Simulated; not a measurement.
Input of the run:

```
crystal:
  lattice:
    - [0.0, 2.292556, 2.292556]
    - [2.292556, 0.0, 2.292556]
    - [2.292556, 2.292556, 0.0]
  atoms:
    - { symbol: Li, position: [0.0, 0.0, 0.0] }
    - { symbol: Mn, position: [0.5, 0.5, 0.5] }
  symmetry: { tolerance: 0.0003 }
kpoints:
  mp_grid: { grid: [13, 13, 13], shift: [0, 0, 0] }
  band_path:
    path:
      - [0.0, 0.0, 0.0]
      - [0.5, 0.0, 0.5]
      - [0.625, 0.25, 0.625]
      - [0.375, 0.375, 0.75]
      - [0.0, 0.0, 0.0]
      - [0.5, 0.5, 0.5]
      - [0.5, 0.25, 0.75]
      - [0.5, 0.0, 0.5]
    npoints: 8
magnetization:
  spin_polarized: false
scf:
  occupations: { method: fermi_dirac }
  lower_state_search: "off"
  max_iter: 200
hamiltonian:
  pseudopotentials: { kind: paw }
  xc: pbe
basis:
  ecutwfc: 420
  fft_grid_basis: typed
output:
  forces: true
  stress: true
  eigenvalues: true
  bader: true
  populations: true
  elf: true
  write_potential: true
  volumetric_format: npy
  dos:
    e_range: [-12, 8]
    de: 0.05
    projected: { site_lists: { Li: [Li], Mn: [Mn] } }
checkpoint:
  read: saved_state
```

What will the band structure and density of states look like? The path is Γ–X–U–K–Γ–L–W–X.

A metal: bands cross the Fermi level along this path. The last band that the electron count would fill rises to 0.44 eV above the Fermi level at X, leaving holes there, and the next band dips to 0.23 eV below it between Γ and X, holding electrons: an overlap of 0.67 eV. The density of states at the Fermi level is about 2.7 per eV and cell (mean within 0.25 eV), or 1.4 per atom. By projected weight, the states within 0.3 eV of the Fermi level are Mn 3d almost alone.

The run has no spin polarisation, so a magnetic state may lie lower. The structure was built from a prototype or by substitution, so it need not be a known phase.

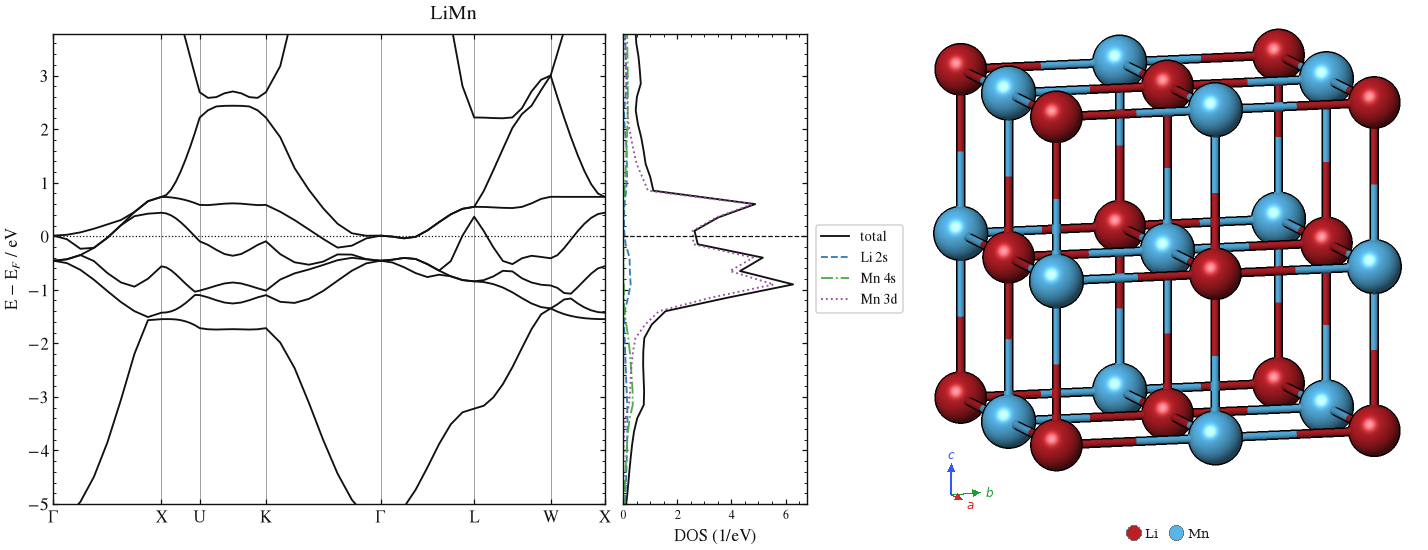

Band structure and density of states, beside the structure. Energies are counted from the Fermi level. The path runs straight from each named point to the next. The partial curves are projected on Löwdin-orthogonalised atomic shells.

The picture comes from a calculation with the program.

Timing: the run behind this (2 atoms in its input) needed 6.5 s on one thread (processor not recorded). The program was a development build.
